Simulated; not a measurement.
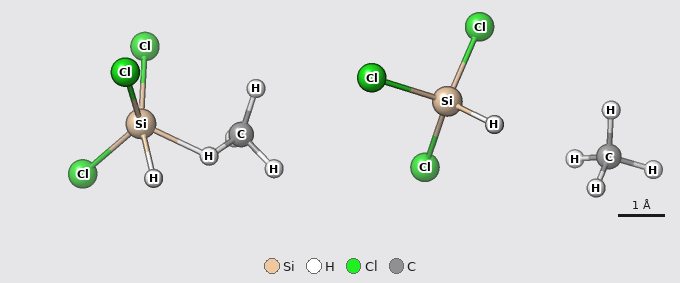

Two geometries of CH5Cl3Si (started from a transition state, displaced along its imaginary mode), drawn at one scale. One is the start of a relaxation, the other its converged end. A ball-and-stick model, seen at a tilt.

Method: RKS PBE0-D4/def2-TZVP. (force threshold 0.005 eV/Å; at most 200 steps)

### Which geometry has the lower energy?

The right one is the relaxed one. The largest move after the best rigid fit is that of a Cl atom, 2.06 Å. Largest moves by element: Cl 2.06 Å, H 1.31 Å, Si 0.95 Å, C 0.82 Å. Among the contacts that change: H–Si 1.651 → 3.783 Å, C–Si 2.273 → 3.913 Å, Cl–Si 2.162 → 2.030 Å, C–H 1.042 → 1.090 Å. Bonds break, among them: H–Si (1.65 → 3.78 Å). Bond angles that change, for instance: H–Si–Cl 166.5° → 109.6°, H–C–H 87.3° → 109.3°, Cl–Si–Cl 131.4° → 109.3°. After 50 accepted moves (51 points after the start) the energy has fallen by 2.731 eV. The largest force component goes from 3.7 to 0.0034 eV/Å. The line search rejected the trial step at point 32 of the run, counted from 0. The forces were under the threshold at step 25 (counted from 0), but the run went on from there. The run took 6 min on 8 threads of Intel Xeon @ 2.50GHz, on a shared host.
